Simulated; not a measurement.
System: atomic vanadium (V), configuration [Ar] 3d3 4s2 (high spin). Computed with the in-house radial solver: non-relativistic Kohn-Sham, LDA (Slater exchange, Perdew-Wang correlation), spin-polarised, spherical densities, point nucleus.

```
Z 23
configuration [Ar] 3d3 4s2
relativity non-relativistic
functional lda,pw
spin polarised
nucleus point
```

Wanted: the radial spin density.

The curve integrates to 3 unpaired electrons, held by 3d (+3). Its largest value, 2.07 electrons/bohr, lies near r = 0.87 bohr. Regions of the opposite sign hold 0.025 electrons in all, from the polarisation of filled shells. At the nucleus the spin density is 0.0622 bohr⁻³.

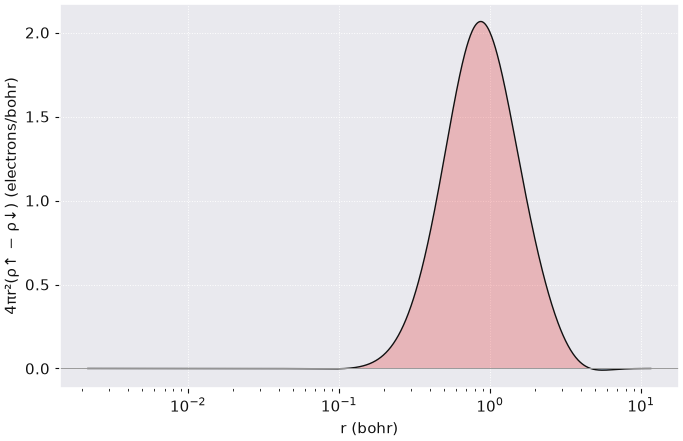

The run behind this took 0.12 s of wall time on one thread (processor not recorded).
